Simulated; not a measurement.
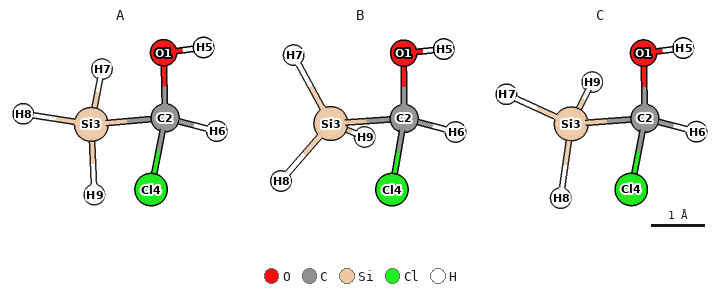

3 geometries from a converged minimum-energy path of CH5ClOSi, shuffled. The picture is a ball-and-stick view, seen from a free direction.

The calculation used an electronic-structure code, RKS B3LYP/def2-SVP. Set-up: 7 movable images; climbing image; force threshold 0.05 eV/Å; iteration limit 49; starting path by image-dependent pair potential.

> One of them is the converged climbing image. Which?

B. In order along the path, whose images run from 0 to 8: C (image 1, +1.8 kJ/mol), B (image 4, +12.4 kJ/mol), A (image 8, 0.0 kJ/mol). The motion is a rotation about the C2–Si3 bond by about 120°. No bond forms or breaks between the ends. Among the angles between lasting bonds that change up to the highest image: Si3–C2–Cl4 107.0° → 109.6°, C2–Si3–H8 108.7° → 111.2°.

Wall times: B3LYP/def2-SVP path search (9 atoms), 1.7 min; B3LYP/def2-SVP vibrational analysis, 1.7 min. They ran on one thread of Arm Neoverse V2. This isn't a like-for-like benchmark. The hosts were shared with other jobs. The program was a development build.
